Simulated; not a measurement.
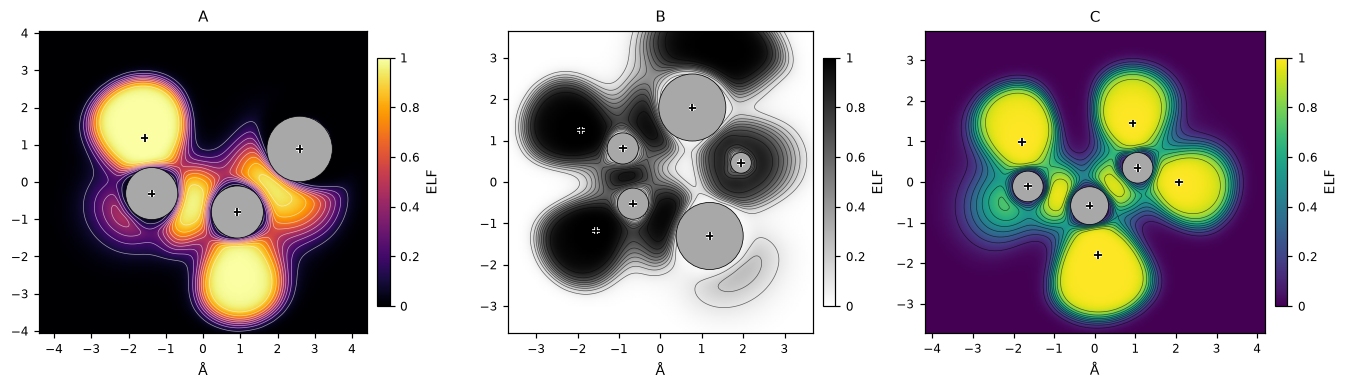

The ELF of 3 systems, each on a plane through atoms (crosses mark nuclei in the plane; grey discs cover the cores).

Computed with isolated molecule in a Gaussian basis; Kohn-Sham density functional theory, functional PBE0.

System 1: C₂H₄Al₂F (doublet), the plane of atoms C1, C2 and H7. Geometry: r2SCAN-D4/def2-SVP.

```yaml
atoms:
  - { symbol: C, position_ang: [-0.4352, -0.2025, -0.3593] }
  - { symbol: C, position_ang: [-1.0403, 0.0864, 0.8219] }
  - { symbol: Al, position_ang: [1.0707, 1.0025, -0.6509] }
  - { symbol: Al, position_ang: [-0.4244, 1.5569, 2.0483] }
  - { symbol: F, position_ang: [0.9915, 2.0002, 0.8244] }
  - { symbol: H, position_ang: [-0.7656, -1.0047, -1.0356] }
  - { symbol: H, position_ang: [-1.9123, -0.5477, 1.0784] }
  - { symbol: H, position_ang: [-1.3386, 2.8637, 2.0637] }
  - { symbol: H, position_ang: [0.3426, 1.0770, 3.3617] }
```

System 2: C₂H₇BMg, the plane of atoms C1, B3 and H8. Geometry: BLYP-D3(BJ)/def2-SVP.

```yaml
atoms:
  - { symbol: C, position_ang: [0.7267, -0.0231, -0.8645] }
  - { symbol: C, position_ang: [-1.6515, 0.0568, -2.2278] }
  - { symbol: B, position_ang: [-0.7329, -0.5598, -1.2009] }
  - { symbol: Mg, position_ang: [-2.6103, 1.2851, -0.7166] }
  - { symbol: H, position_ang: [1.4587, -0.8340, -1.0847] }
  - { symbol: H, position_ang: [1.0415, 0.8699, -1.4449] }
  - { symbol: H, position_ang: [0.8679, 0.1924, 0.2183] }
  - { symbol: H, position_ang: [-1.1680, -1.4800, -0.5101] }
  - { symbol: H, position_ang: [-2.5378, -0.5043, -2.5913] }
  - { symbol: H, position_ang: [-1.2614, 0.7726, -2.9811] }
  - { symbol: H, position_ang: [-3.4717, 2.3137, 0.3282] }
```

System 3: CuH₄LiSi₂, the plane of atoms Li2, Si3 and Si4. Geometry: PBE0-D3(BJ)/def2-SVP.

```xyz
8

Cu   -1.6123   -1.9651   -0.1334
Li   -2.2516   -0.5021    2.0483
Si   -0.2361   -0.4035    0.7892
Si   -0.1115    0.6335   -1.3181
H     1.0133   -1.2614    0.8431
H     0.2809   -0.2163   -2.4932
H    -1.4482    1.2308   -1.6610
H     0.8628    1.7805   -1.3162
```

Which map belongs to which system?

Answer. Panel A is system 3, CuH₄LiSi₂: the plane holds Li, Si and H. Si–Si (2.35 Å): the ELF peaks at about 0.95 between the atoms: a shared electron pair. Panel B is system 1, C₂H₄Al₂F: the plane holds C, Al, F and H. C–C (1.36 Å): the ELF peaks at about 0.90 between the atoms (localised, covalent bonding). Panel C is system 2, C₂H₇BMg: the plane holds C, B and H. C–B (1.51 Å): the ELF peaks at about 0.95 between the atoms: a covalent bond.

Timing: 3 timed runs behind this (inputs of 8 to 11 atoms) took 5.7 to 17 s of wall time each, on 2 threads of Arm Neoverse V1 or Arm Neoverse V2. Launch command: `dft run input.yaml --threads 2 --pin off --max-ram 4350MiB --events-out events.jsonl --progress --plain --runs-dir runs`. The hosts were shared, so the times are rough. The program was a development build.
